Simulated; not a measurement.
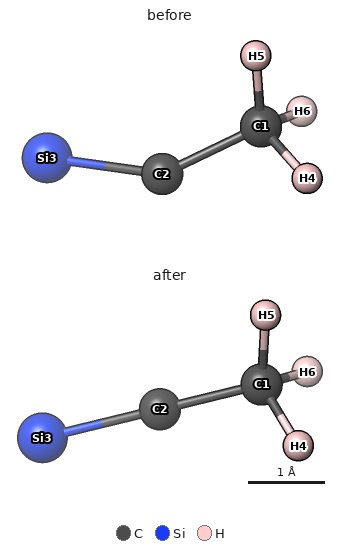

The structure of C$_{2}$H$_{3}$Si (multiplicity 2) before (top) and after (bottom) a relaxation, at one scale.

The picture is a ball-and-stick view, seen at a tilt.

Method: UKS PBE0-D4/def2-TZVP.

Input file:
```yaml
crystal:
  periodic: [false, false, false]
  atoms:
    - {symbol: C, position_ang: [-0.319020, 0.356080, -0.265440]}
    - {symbol: C, position_ang: [0.260890, -0.882860, 0.276810]}
    - {symbol: Si, position_ang: [1.541700, -1.500030, 1.255680]}
    - {symbol: H, position_ang: [-1.217060, 0.088930, -0.829750]}
    - {symbol: H, position_ang: [0.356530, 0.876360, -0.953670]}
    - {symbol: H, position_ang: [-0.623050, 1.061510, 0.516360]}
basis:
  gaussian: {orbitals: def2-TZVP}
magnetization: {spin_polarized: true, initial_magnetization: 1}
hamiltonian: {xc: pbe0, dispersion: d4}
relax: {f_tol: 0.005, max_steps: 200}
```

Command:
```bash
dft run in.yaml --threads 2 --pin off --events-out ev --progress --plain --max-ram 4352MiB
```

Question: Describe what moved and what it gained.

Answer: Over 8 accepted moves (11 points after the start) the energy falls by 0.337 eV. The largest force component goes from 1.4 to 0.0045 eV/Å. The line search rejected the trial steps at points 3, 6, 9 of the run, counted from 0. The largest move after the best rigid fit is that of C2, 0.37 Å. By element the largest moves are C 0.37 Å, Si 0.28 Å, H 0.15 Å. Near-neighbour distances that change, for instance: C2–Si3 1.726 → 1.685 Å, C1–C2 1.471 → 1.448 Å. Bond angles that change, for instance: C1–C2–Si3 143.4° → 178.7°, C2–C1–H4 107.9° → 112.9°, C2–C1–H6 112.9° → 108.3°. The run took 89 s on 2 threads of Intel Xeon Platinum 8259CL @ 2.50GHz, with other jobs on the host.
